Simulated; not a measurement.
## GaH₃ClF: molecular dynamics (part 1 of 4)

System: GaH₃ClF.
Method: RKS B3LYP/def2-TZVP.

It belongs to a series of runs on one base structure; here: dynamics from the highest image of the converged band. Figures and captions count atoms from 1; the log counts them from 0 in places.

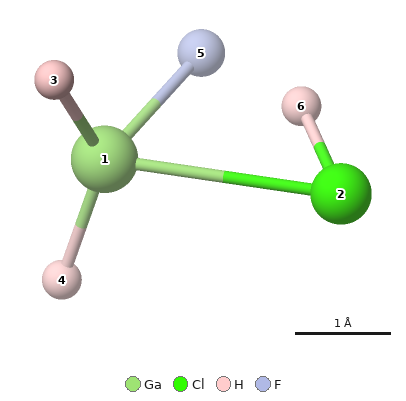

**Figure 1.** The structure as given in the input (ball-and-stick view, seen at a tilt; atoms are numbered from 1 in the order of the input). Sticks mark near contacts. Bond lengths as drawn: Cl–Ga 2.56 Å, Cl–H 1.43 Å, F–Ga 1.90 Å and Ga–H 1.55 Å.

The input
```yaml
crystal:
  periodic: [false, false, false]
  atoms:
    - { symbol: Ga, position_ang: [0.013295, -0.238021, -0.155945] }
    - { symbol: Cl, position_ang: [0.016241, -0.04096, 2.399343] }
    - { symbol: H, position_ang: [1.439989, 0.176324, -0.596508] }
    - { symbol: H, position_ang: [-1.436702, 0.10007, -0.585284] }
    - { symbol: F, position_ang: [0.063817, -1.989411, 0.589948] }
    - { symbol: H, position_ang: [0.049358, -1.319503, 1.768146] }
basis:
  gaussian: { orbitals: def2-TZVP }
hamiltonian:
  xc: b3lyp
md:
  timestep: 0.5
  n_steps: 200
  ensemble: nve
  temperature: 300.0
  initial_velocities: maxwell_boltzmann
  seed: 5412
```

Run on 4 threads of AMD EPYC (Zen 5), 24 GiB of memory available, shared host.

Launch command:
```bash
dft run input.yaml --threads 4 --pin off --max-ram 5120MiB --backend cpu --events-out ev --progress --plain --runs-dir out
```

What the program printed
```
Engine: dft, x86_64-unknown-linux-gnu
Functional definition: B3LYP
  parameter a0 = 0.2
  parameter ax = 0.72
  parameter ac = 0.81
  exchange = (1 - a0 - ax)*slater_x + ax*b88_x + a0*exact_x
  correlation = (1 - ac)*vwn_rpa_c + ac*lyp_c
954 factors; their error is unknown
mean field evaluation 1: about -67668.4074 eV, gradient 4.4e1 eV
mean field evaluation 2: about -67662.2494 eV, gradient 8.2e1 eV
mean field evaluation 4: about -67670.8783 eV, gradient 3.1e0 eV
mean field evaluation 8: about -67670.8913 eV, gradient 2.8e-2 eV
mean field evaluation 16: about -67671.0761 eV, gradient 3.3e-5 eV
mean field -67671.07614690 eV, -2486.8661792958 hartree, gradient 3.3e-5 eV, S^2 0.000000; 0 other end points of the search recorded, 0 dependent functions left out
the calculation of the forces begins
reference -67671.07637919 eV, -2486.8661878323 hartree; 30, 30 occupied and 104, 104 virtual orbitals, 954 factors
md step     0: t =     0.00 fs  T =   300.0 K  F+E_penalty+E_count = -67671.07614690 eV  E_kin = 0.155112 eV  conserved = -67670.92103490 eV  (26 SCF iters)
these checks for a lower state are left out or cut short: starts, cluster_reference, orbital_swaps, neighbouring_geometries, increment
954 factors; their error is unknown
mean field -67671.07390308 eV, -2486.8660968369 hartree, gradient 1.4e-5 eV, S^2 0.000000; 0 other end points of the search recorded, 0 dependent functions left out
the calculation of the forces begins
reference -67671.07413510 eV, -2486.8661053635 hartree; 30, 30 occupied and 104, 104 virtual orbitals, 954 factors
md step     1: t =     0.50 fs  T =   295.7 K  F+E_penalty+E_count = -67671.07390308 eV  E_kin = 0.152874 eV  conserved = -67670.92102863 eV  (30 SCF iters)
[... from here on the SCF iterations and repeated set-up lines of each step are left out, up to the last step ...]
md step     2: t =     1.00 fs  T =   283.3 K  F+E_penalty+E_count = -67671.06746501 eV  E_kin = 0.146483 eV  conserved = -67670.92098208 eV  (30 SCF iters)
md step     3: t =     1.50 fs  T =   264.4 K  F+E_penalty+E_count = -67671.05761843 eV  E_kin = 0.136720 eV  conserved = -67670.92089802 eV  (30 SCF iters)
md step     4: t =     2.00 fs  T =   241.6 K  F+E_penalty+E_count = -67671.04572553 eV  E_kin = 0.124937 eV  conserved = -67670.92078816 eV  (31 SCF iters)
md step     5: t =     2.50 fs  T =   218.3 K  F+E_penalty+E_count = -67671.03353643 eV  E_kin = 0.112864 eV  conserved = -67670.92067235 eV  (31 SCF iters)
md step     6: t =     3.00 fs  T =   197.9 K  F+E_penalty+E_count = -67671.02287917 eV  E_kin = 0.102305 eV  conserved = -67670.92057445 eV  (30 SCF iters)
md step     7: t =     3.50 fs  T =   183.3 K  F+E_penalty+E_count = -67671.01528973 eV  E_kin = 0.094773 eV  conserved = -67670.92051659 eV  (31 SCF iters)
md step     8: t =     4.00 fs  T =   176.3 K  F+E_penalty+E_count = -67671.01167571 eV  E_kin = 0.091164 eV  conserved = -67670.92051159 eV  (31 SCF iters)
md step     9: t =     4.50 fs  T =   177.1 K  F+E_penalty+E_count = -67671.01211777 eV  E_kin = 0.091558 eV  conserved = -67670.92055941 eV  (31 SCF iters)
md step    10: t =     5.00 fs  T =   184.2 K  F+E_penalty+E_count = -67671.01586986 eV  E_kin = 0.095223 eV  conserved = -67670.92064699 eV  (31 SCF iters)
md step    11: t =     5.50 fs  T =   195.0 K  F+E_penalty+E_count = -67671.02155790 eV  E_kin = 0.100805 eV  conserved = -67670.92075274 eV  (31 SCF iters)
md step    12: t =     6.00 fs  T =   206.3 K  F+E_penalty+E_count = -67671.02750986 eV  E_kin = 0.106657 eV  conserved = -67670.92085322 eV  (31 SCF iters)
md step    13: t =     6.50 fs  T =   215.0 K  F+E_penalty+E_count = -67671.03211690 eV  E_kin = 0.111187 eV  conserved = -67670.92092945 eV  (31 SCF iters)
md step    14: t =     7.00 fs  T =   218.9 K  F+E_penalty+E_count = -67671.03413184 eV  E_kin = 0.113161 eV  conserved = -67670.92097048 eV  (31 SCF iters)
md step    15: t =     7.50 fs  T =   216.4 K  F+E_penalty+E_count = -67671.03284815 eV  E_kin = 0.111875 eV  conserved = -67670.92097362 eV  (31 SCF iters)
md step    16: t =     8.00 fs  T =   207.3 K  F+E_penalty+E_count = -67671.02814971 eV  E_kin = 0.107206 eV  conserved = -67670.92094327 eV  (31 SCF iters)
md step    17: t =     8.50 fs  T =   192.6 K  F+E_penalty+E_count = -67671.02045235 eV  E_kin = 0.099564 eV  conserved = -67670.92088794 eV  (27 SCF iters)
md step    18: t =     9.00 fs  T =   173.6 K  F+E_penalty+E_count = -67671.01057762 eV  E_kin = 0.089760 eV  conserved = -67670.92081772 eV  (31 SCF iters)
md step    19: t =     9.50 fs  T =   152.5 K  F+E_penalty+E_count = -67670.99959721 eV  E_kin = 0.078855 eV  conserved = -67670.92074250 eV  (31 SCF iters)
md step    20: t =    10.00 fs  T =   131.5 K  F+E_penalty+E_count = -67670.98867763 eV  E_kin = 0.068007 eV  conserved = -67670.92067060 eV  (32 SCF iters)
md step    21: t =    10.50 fs  T =   112.8 K  F+E_penalty+E_count = -67670.97894446 eV  E_kin = 0.058336 eV  conserved = -67670.92060887 eV  (32 SCF iters)
md step    22: t =    11.00 fs  T =    98.3 K  F+E_penalty+E_count = -67670.97137252 eV  E_kin = 0.050810 eV  conserved = -67670.92056205 eV  (32 SCF iters)
md step    23: t =    11.50 fs  T =    89.3 K  F+E_penalty+E_count = -67670.96670528 eV  E_kin = 0.046172 eV  conserved = -67670.92053336 eV  (24 SCF iters)
md step    24: t =    12.00 fs  T =    86.8 K  F+E_penalty+E_count = -67670.96539996 eV  E_kin = 0.044875 eV  conserved = -67670.92052463 eV  (24 SCF iters)
md step    25: t =    12.50 fs  T =    91.0 K  F+E_penalty+E_count = -67670.96759588 eV  E_kin = 0.047059 eV  conserved = -67670.92053649 eV  (24 SCF iters)
md step    26: t =    13.00 fs  T =   101.6 K  F+E_penalty+E_count = -67670.97310373 eV  E_kin = 0.052535 eV  conserved = -67670.92056839 eV  (24 SCF iters)
md step    27: t =    13.50 fs  T =   117.6 K  F+E_penalty+E_count = -67670.98141548 eV  E_kin = 0.060797 eV  conserved = -67670.92061849 eV  (31 SCF iters)
md step    28: t =    14.00 fs  T =   137.4 K  F+E_penalty+E_count = -67670.99173663 eV  E_kin = 0.071053 eV  conserved = -67670.92068319 eV  (32 SCF iters)
md step    29: t =    14.50 fs  T =   159.2 K  F+E_penalty+E_count = -67671.00304514 eV  E_kin = 0.082287 eV  conserved = -67670.92075772 eV  (32 SCF iters)
md step    30: t =    15.00 fs  T =   180.5 K  F+E_penalty+E_count = -67671.01417749 eV  E_kin = 0.093343 eV  conserved = -67670.92083439 eV  (32 SCF iters)
md step    31: t =    15.50 fs  T =   199.3 K  F+E_penalty+E_count = -67671.02394910 eV  E_kin = 0.103045 eV  conserved = -67670.92090410 eV  (32 SCF iters)
md step    32: t =    16.00 fs  T =   213.4 K  F+E_penalty+E_count = -67671.03130127 eV  E_kin = 0.110345 eV  conserved = -67670.92095633 eV  (31 SCF iters)
md step    33: t =    16.50 fs  T =   221.4 K  F+E_penalty+E_count = -67671.03546611 eV  E_kin = 0.114485 eV  conserved = -67670.92098065 eV  (32 SCF iters)
md step    34: t =    17.00 fs  T =   222.7 K  F+E_penalty+E_count = -67671.03612561 eV  E_kin = 0.115157 eV  conserved = -67670.92096902 eV  (32 SCF iters)
md step    35: t =    17.50 fs  T =   217.8 K  F+E_penalty+E_count = -67671.03353013 eV  E_kin = 0.112612 eV  conserved = -67670.92091849 eV  (30 SCF iters)
md step    36: t =    18.00 fs  T =   208.3 K  F+E_penalty+E_count = -67671.02853428 eV  E_kin = 0.107700 eV  conserved = -67670.92083386 eV  (27 SCF iters)
md step    37: t =    18.50 fs  T =   196.9 K  F+E_penalty+E_count = -67671.02251284 eV  E_kin = 0.101784 eV  conserved = -67670.92072875 eV  (32 SCF iters)
md step    38: t =    19.00 fs  T =   186.7 K  F+E_penalty+E_count = -67671.01714244 eV  E_kin = 0.096518 eV  conserved = -67670.92062413 eV  (32 SCF iters)
md step    39: t =    19.50 fs  T =   180.9 K  F+E_penalty+E_count = -67671.01407453 eV  E_kin = 0.093531 eV  conserved = -67670.92054375 eV  (31 SCF iters)
md step    40: t =    20.00 fs  T =   181.9 K  F+E_penalty+E_count = -67671.01457044 eV  E_kin = 0.094063 eV  conserved = -67670.92050723 eV  (32 SCF iters)
md step    41: t =    20.50 fs  T =   190.8 K  F+E_penalty+E_count = -67671.01919999 eV  E_kin = 0.098676 eV  conserved = -67670.92052440 eV  (32 SCF iters)
md step    42: t =    21.00 fs  T =   207.1 K  F+E_penalty+E_count = -67671.02769509 eV  E_kin = 0.107104 eV  conserved = -67670.92059141 eV  (31 SCF iters)
md step    43: t =    21.50 fs  T =   228.8 K  F+E_penalty+E_count = -67671.03900782 eV  E_kin = 0.118315 eV  conserved = -67670.92069242 eV  (31 SCF iters)
md step    44: t =    22.00 fs  T =   252.9 K  F+E_penalty+E_count = -67671.05155135 eV  E_kin = 0.130746 eV  conserved = -67670.92080511 eV  (31 SCF iters)
md step    45: t =    22.50 fs  T =   275.9 K  F+E_penalty+E_count = -67671.06354466 eV  E_kin = 0.142638 eV  conserved = -67670.92090661 eV  (31 SCF iters)
md step    46: t =    23.00 fs  T =   294.7 K  F+E_penalty+E_count = -67671.07336312 eV  E_kin = 0.152383 eV  conserved = -67670.92097990 eV  (31 SCF iters)
md step    47: t =    23.50 fs  T =   307.1 K  F+E_penalty+E_count = -67671.07980800 eV  E_kin = 0.158792 eV  conserved = -67670.92101616 eV  (31 SCF iters)
md step    48: t =    24.00 fs  T =   311.8 K  F+E_penalty+E_count = -67671.08225270 eV  E_kin = 0.161238 eV  conserved = -67670.92101461 eV  (30 SCF iters)
md step    49: t =    24.50 fs  T =   308.8 K  F+E_penalty+E_count = -67671.08066435 eV  E_kin = 0.159684 eV  conserved = -67670.92098059 eV  (31 SCF iters)
md step    50: t =    25.00 fs  T =   299.0 K  F+E_penalty+E_count = -67671.07552814 eV  E_kin = 0.154605 eV  conserved = -67670.92092283 eV  (31 SCF iters)
md step    51: t =    25.50 fs  T =   284.0 K  F+E_penalty+E_count = -67671.06771426 eV  E_kin = 0.146863 eV  conserved = -67670.92085143 eV  (31 SCF iters)
md step    52: t =    26.00 fs  T =   266.0 K  F+E_penalty+E_count = -67671.05832299 eV  E_kin = 0.137547 eV  conserved = -67670.92077604 eV  (31 SCF iters)
md step    53: t =    26.50 fs  T =   247.2 K  F+E_penalty+E_count = -67671.04853432 eV  E_kin = 0.127830 eV  conserved = -67670.92070441 eV  (31 SCF iters)
md step    54: t =    27.00 fs  T =   229.8 K  F+E_penalty+E_count = -67671.03947917 eV  E_kin = 0.118836 eV  conserved = -67670.92064292 eV  (27 SCF iters)
md step    55: t =    27.50 fs  T =   215.7 K  F+E_penalty+E_count = -67671.03213582 eV  E_kin = 0.111540 eV  conserved = -67670.92059603 eV  (31 SCF iters)
md step    56: t =    28.00 fs  T =   206.3 K  F+E_penalty+E_count = -67671.02725403 eV  E_kin = 0.106687 eV  conserved = -67670.92056674 eV  (30 SCF iters)
md step    57: t =    28.50 fs  T =   202.6 K  F+E_penalty+E_count = -67671.02530345 eV  E_kin = 0.104747 eV  conserved = -67670.92055682 eV  (31 SCF iters)
md step    58: t =    29.00 fs  T =   204.8 K  F+E_penalty+E_count = -67671.02644365 eV  E_kin = 0.105877 eV  conserved = -67670.92056691 eV  (31 SCF iters)
md step    59: t =    29.50 fs  T =   212.6 K  F+E_penalty+E_count = -67671.03051373 eV  E_kin = 0.109917 eV  conserved = -67670.92059646 eV  (31 SCF iters)
md step    60: t =    30.00 fs  T =   225.1 K  F+E_penalty+E_count = -67671.03704170 eV  E_kin = 0.116398 eV  conserved = -67670.92064404 eV  (31 SCF iters)
md step    61: t =    30.50 fs  T =   240.9 K  F+E_penalty+E_count = -67671.04527359 eV  E_kin = 0.124568 eV  conserved = -67670.92070605 eV  (31 SCF iters)
md step    62: t =    31.00 fs  T =   258.1 K  F+E_penalty+E_count = -67671.05422902 eV  E_kin = 0.133451 eV  conserved = -67670.92077784 eV  (31 SCF iters)
md step    63: t =    31.50 fs  T =   274.5 K  F+E_penalty+E_count = -67671.06278220 eV  E_kin = 0.141930 eV  conserved = -67670.92085255 eV  (31 SCF iters)
md step    64: t =    32.00 fs  T =   287.9 K  F+E_penalty+E_count = -67671.06977441 eV  E_kin = 0.148853 eV  conserved = -67670.92092156 eV  (31 SCF iters)
md step    65: t =    32.50 fs  T =   296.3 K  F+E_penalty+E_count = -67671.07415392 eV  E_kin = 0.153179 eV  conserved = -67670.92097472 eV  (30 SCF iters)
md step    66: t =    33.00 fs  T =   298.1 K  F+E_penalty+E_count = -67671.07513549 eV  E_kin = 0.154134 eV  conserved = -67670.92100176 eV  (31 SCF iters)
md step    67: t =    33.50 fs  T =   292.8 K  F+E_penalty+E_count = -67671.07235927 eV  E_kin = 0.151365 eV  conserved = -67670.92099398 eV  (30 SCF iters)
md step    68: t =    34.00 fs  T =   280.6 K  F+E_penalty+E_count = -67671.06601915 eV  E_kin = 0.145072 eV  conserved = -67670.92094732 eV  (31 SCF iters)
md step    69: t =    34.50 fs  T =   263.1 K  F+E_penalty+E_count = -67671.05691988 eV  E_kin = 0.136056 eV  conserved = -67670.92086432 eV  (31 SCF iters)
md step    70: t =    35.00 fs  T =   243.1 K  F+E_penalty+E_count = -67671.04642649 eV  E_kin = 0.125671 eV  conserved = -67670.92075579 eV  (31 SCF iters)
md step    71: t =    35.50 fs  T =   223.7 K  F+E_penalty+E_count = -67671.03628445 eV  E_kin = 0.115643 eV  conserved = -67670.92064116 eV  (31 SCF iters)
md step    72: t =    36.00 fs  T =   208.4 K  F+E_penalty+E_count = -67671.02831910 eV  E_kin = 0.107775 eV  conserved = -67670.92054367 eV  (27 SCF iters)
md step    73: t =    36.50 fs  T =   200.3 K  F+E_penalty+E_count = -67671.02407323 eV  E_kin = 0.103588 eV  conserved = -67670.92048502 eV  (31 SCF iters)
md step    74: t =    37.00 fs  T =   201.1 K  F+E_penalty+E_count = -67671.02447088 eV  E_kin = 0.103992 eV  conserved = -67670.92047918 eV  (31 SCF iters)
md step    75: t =    37.50 fs  T =   211.0 K  F+E_penalty+E_count = -67671.02960443 eV  E_kin = 0.109077 eV  conserved = -67670.92052764 eV  (31 SCF iters)
md step    76: t =    38.00 fs  T =   228.4 K  F+E_penalty+E_count = -67671.03871213 eV  E_kin = 0.118093 eV  conserved = -67670.92061895 eV  (31 SCF iters)
md step    77: t =    38.50 fs  T =   250.7 K  F+E_penalty+E_count = -67671.05035229 eV  E_kin = 0.129620 eV  conserved = -67670.92073253 eV  (31 SCF iters)
md step    78: t =    39.00 fs  T =   274.4 K  F+E_penalty+E_count = -67671.06271828 eV  E_kin = 0.141873 eV  conserved = -67670.92084522 eV  (31 SCF iters)
md step    79: t =    39.50 fs  T =   296.0 K  F+E_penalty+E_count = -67671.07399986 eV  E_kin = 0.153063 eV  conserved = -67670.92093681 eV  (31 SCF iters)
md step    80: t =    40.00 fs  T =   312.8 K  F+E_penalty+E_count = -67671.08269994 eV  E_kin = 0.161705 eV  conserved = -67670.92099445 eV  (31 SCF iters)
md step    81: t =    40.50 fs  T =   322.7 K  F+E_penalty+E_count = -67671.08784297 eV  E_kin = 0.166830 eV  conserved = -67670.92101342 eV  (31 SCF iters)
md step    82: t =    41.00 fs  T =   325.0 K  F+E_penalty+E_count = -67671.08905656 eV  E_kin = 0.168060 eV  conserved = -67670.92099653 eV  (31 SCF iters)
md step    83: t =    41.50 fs  T =   320.3 K  F+E_penalty+E_count = -67671.08653945 eV  E_kin = 0.165588 eV  conserved = -67670.92095097 eV  (31 SCF iters)
md step    84: t =    42.00 fs  T =   309.6 K  F+E_penalty+E_count = -67671.08095282 eV  E_kin = 0.160066 eV  conserved = -67670.92088644 eV  (30 SCF iters)
md step    85: t =    42.50 fs  T =   294.9 K  F+E_penalty+E_count = -67671.07327140 eV  E_kin = 0.152458 eV  conserved = -67670.92081327 eV  (31 SCF iters)
md step    86: t =    43.00 fs  T =   278.3 K  F+E_penalty+E_count = -67671.06462546 eV  E_kin = 0.143885 eV  conserved = -67670.92074020 eV  (30 SCF iters)
md step    87: t =    43.50 fs  T =   262.0 K  F+E_penalty+E_count = -67671.05615805 eV  E_kin = 0.135483 eV  conserved = -67670.92067468 eV  (31 SCF iters)
md step    88: t =    44.00 fs  T =   248.1 K  F+E_penalty+E_count = -67671.04890531 eV  E_kin = 0.128284 eV  conserved = -67670.92062180 eV  (30 SCF iters)
md step    89: t =    44.50 fs  T =   238.1 K  F+E_penalty+E_count = -67671.04370723 eV  E_kin = 0.123122 eV  conserved = -67670.92058538 eV  (31 SCF iters)
md step    90: t =    45.00 fs  T =   233.2 K  F+E_penalty+E_count = -67671.04114450 eV  E_kin = 0.120577 eV  conserved = -67670.92056762 eV  (27 SCF iters)
md step    91: t =    45.50 fs  T =   233.9 K  F+E_penalty+E_count = -67671.04150072 eV  E_kin = 0.120931 eV  conserved = -67670.92056948 eV  (31 SCF iters)
md step    92: t =    46.00 fs  T =   240.1 K  F+E_penalty+E_count = -67671.04474573 eV  E_kin = 0.124155 eV  conserved = -67670.92059075 eV  (31 SCF iters)
md step    93: t =    46.50 fs  T =   251.3 K  F+E_penalty+E_count = -67671.05053847 eV  E_kin = 0.129908 eV  conserved = -67670.92063025 eV  (31 SCF iters)
md step    94: t =    47.00 fs  T =   266.1 K  F+E_penalty+E_count = -67671.05824840 eV  E_kin = 0.137563 eV  conserved = -67670.92068551 eV  (31 SCF iters)
md step    95: t =    47.50 fs  T =   282.9 K  F+E_penalty+E_count = -67671.06699798 eV  E_kin = 0.146245 eV  conserved = -67670.92075267 eV  (31 SCF iters)
md step    96: t =    48.00 fs  T =   299.6 K  F+E_penalty+E_count = -67671.07572891 eV  E_kin = 0.154903 eV  conserved = -67670.92082599 eV  (31 SCF iters)
md step    97: t =    48.50 fs  T =   314.1 K  F+E_penalty+E_count = -67671.08329666 eV  E_kin = 0.162399 eV  conserved = -67670.92089802 eV  (31 SCF iters)
md step    98: t =    49.00 fs  T =   324.2 K  F+E_penalty+E_count = -67671.08859347 eV  E_kin = 0.167634 eV  conserved = -67670.92095921 eV  (31 SCF iters)
md step    99: t =    49.50 fs  T =   328.2 K  F+E_penalty+E_count = -67671.09069786 eV  E_kin = 0.169699 eV  conserved = -67670.92099934 eV  (31 SCF iters)
md step   100: t =    50.00 fs  T =   325.0 K  F+E_penalty+E_count = -67671.08903517 eV  E_kin = 0.168027 eV  conserved = -67670.92100864 eV  (31 SCF iters)
md step   101: t =    50.50 fs  T =   314.4 K  F+E_penalty+E_count = -67671.08352555 eV  E_kin = 0.162545 eV  conserved = -67670.92098038 eV  (31 SCF iters)
md step   102: t =    51.00 fs  T =   297.4 K  F+E_penalty+E_count = -67671.07468146 eV  E_kin = 0.153768 eV  conserved = -67670.92091356 eV  (31 SCF iters)
md step   103: t =    51.50 fs  T =   276.2 K  F+E_penalty+E_count = -67671.06361360 eV  E_kin = 0.142798 eV  conserved = -67670.92081515 eV  (31 SCF iters)
md step   104: t =    52.00 fs  T =   253.8 K  F+E_penalty+E_count = -67671.05191253 eV  E_kin = 0.131212 eV  conserved = -67670.92070088 eV  (31 SCF iters)
md step   105: t =    52.50 fs  T =   233.7 K  F+E_penalty+E_count = -67671.04139960 eV  E_kin = 0.120807 eV  conserved = -67670.92059278 eV  (31 SCF iters)
md step   106: t =    53.00 fs  T =   219.1 K  F+E_penalty+E_count = -67671.03378397 eV  E_kin = 0.113270 eV  conserved = -67670.92051404 eV  (31 SCF iters)
md step   107: t =    53.50 fs  T =   212.4 K  F+E_penalty+E_count = -67671.03030416 eV  E_kin = 0.109822 eV  conserved = -67670.92048262 eV  (31 SCF iters)
```

Cost: the B3LYP/def2-TZVP dynamics run behind this (6 atoms in its input) took 1.8 min (wall time) on 4 threads of AMD EPYC 9B45 (Zen 5). The machine was shared, and the program was a development build.
